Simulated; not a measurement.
# Formation energy of H_i in C

An H interstitial, placed in a void with 10 neighbours (H_i) in C (Fd3̄m), in a supercell of 128 atoms, by r²SCAN, at geometries from PBEsol. Formation energies are given with chemical potentials of the pure elements. Each straight piece belongs to one charge state, whose charge is the slope; dots mark the transition levels.

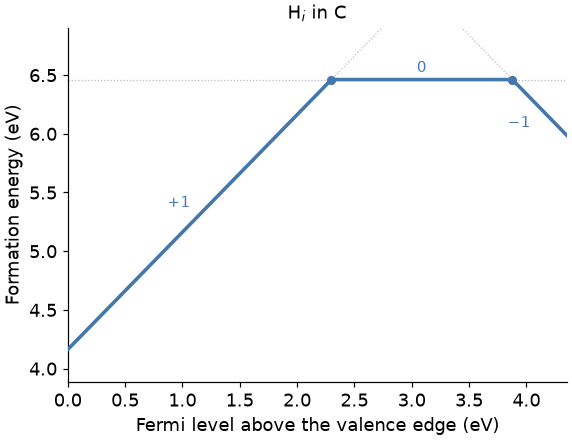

As the Fermi level rises through the gap, the lowest state goes +1 → 0 → −1. The transition levels are ε(+1/0) = 2.30 eV and ε(0/−1) = 3.88 eV above the valence edge.

Charge states from +1 to −1 were run. Only this site was run; in some charge states another one may be lower. Charged states carry corrections for the periodic images and the potential's zero, of up to 0.42 eV. The gap is 4.36 eV in r²SCAN, as a rule still less than the measured one. H is taken from the pure element. If one of its compounds is more stable under these conditions, the defect costs more, by the same amount in every charge state.

Unless a measurement is named, the values are calculated.

Measured cost of this study's runs, whether or not they are used above, all on 4 threads of Arm Neoverse V1, shared host:

| run | level | formula | atoms | charge | k-mesh | cutoff | wall time |
| --- | --- | --- | --- | --- | --- | --- | --- |
| SCF | r2SCAN | HC128 | 129 | -1 | 2×2×2 | 500 eV | 2 min |
| SCF | r2SCAN, spin-polarised | HC128 | 129 | 0 | 2×2×2 | 500 eV | 6.5 min |
| SCF | r2SCAN | HC128 | 129 | +1 | 2×2×2 | 500 eV | 2 min |
| SCF | r2SCAN | C | 128 | 0 | 2×2×2 | 500 eV | 31 s |
| SCF and bands | r2SCAN | C | 2 | 0 | 13×13×13 | 500 eV | 1.5 s |
| place-levels (post-processing) | r2SCAN | HC128 | 129 | 0 | – | – | 0.42 s |

Each time is that of one step. Some steps read the files of earlier runs, which need not all be listed here.
